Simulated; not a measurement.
C$_{3}$H$_{4}$BF (SMILES FC1=CCB1)

Input file:

```
crystal:
  periodic: [false, false, false]
  atoms:
    - {symbol: F, position_ang: [1.333005, 0.614379, 2.012918]}
    - {symbol: C, position_ang: [0.546065, 0.179319, 1.051886]}
    - {symbol: C, position_ang: [0.840441, -0.079923, -0.247365]}
    - {symbol: C, position_ang: [-0.483359, -0.604034, -0.738107]}
    - {symbol: B, position_ang: [-0.831579, 0.359458, 0.482250]}
    - {symbol: H, position_ang: [1.706851, 0.216385, -0.836420]}
    - {symbol: H, position_ang: [-0.781120, -0.299117, -1.741544]}
    - {symbol: H, position_ang: [-0.616381, -1.673002, -0.595250]}
    - {symbol: H, position_ang: [-1.625321, 1.240337, 0.594532]}
basis:
  gaussian: {orbitals: def2-TZVPP}
hamiltonian: {xc: pbe0, dispersion: d4}
output: {orbitals: {seedname: orbitals}}
```

Command:

```sh
dft run in.yaml --threads 2 --pin off --events-out ev --progress --plain --max-ram 4352MiB
```

Geometry: PBE0-D4/def2-TZVP.

These are results of RKS PBE0-D4/def2-TZVPP, not measurements.

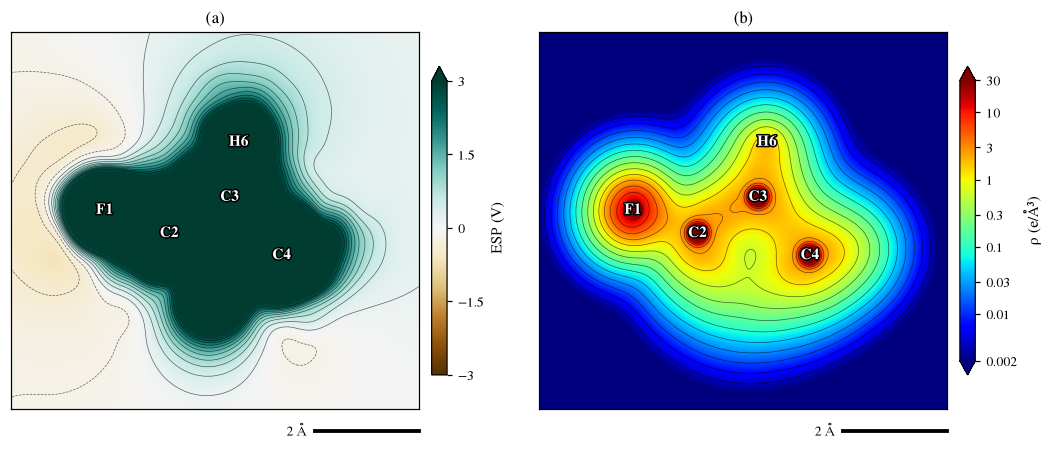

Figure 1. (a) electrostatic potential; (b) total electron density on the plane of atoms C2, C3 and C4.

What does the map show?

Atoms in the plane: F, C and H. C–F (1.32 Å): the density is about 2.5 e/Å³ at the midpoint. C–C (1.36 Å): ρ at the midpoint is about 2.2 e/Å³. C–H (1.09 Å): the density is about 2 e/Å³ at the midpoint. C–C (1.51 Å): the density is about 1.7 e/Å³ at the midpoint. In this plane, outside the dense part of the molecule, the potential is most negative (−0.7 V) near F1.

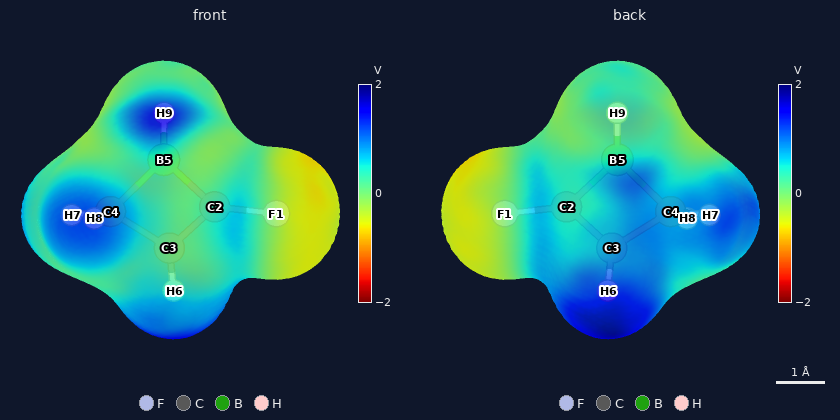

Figure 2. The molecular electrostatic potential painted on the density surface at 0.004 e/bohr³, seen from the front and from behind; red is negative and blue positive.

Describe the electrostatic potential map.

The most negative region (about −0.6 V) lies over F1, the most positive (about +1.8 V) over H6.

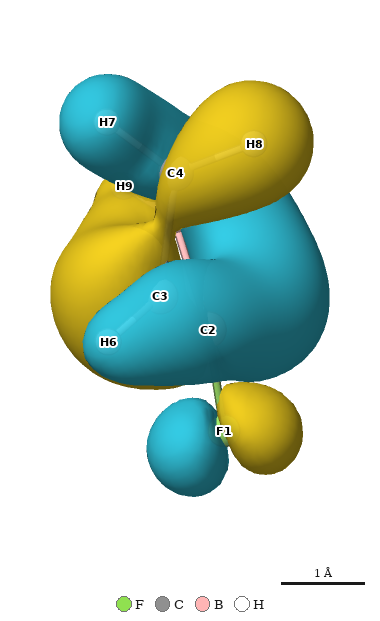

Figure 3. The HOMO at ±0.1 Å⁻³ᐟ² (yellow and cyan are the two phases), seen at an oblique angle.

Where does this orbital lie, and at what energy?

By Hirshfeld shares it lies mainly on C2 (about 30 %), C3 (about 20 %), B5 (about 15 %), C4 (about 10 %), F1 (about 10 %) and H8 (about 5 %). Its energy is −7.82 eV.

The PBE0-D4/def2-TZVPP single point behind this (9 atoms in its input) took 2.4 s of wall time on 2 threads of Arm Neoverse V2. The host was shared, and the program was a development build.
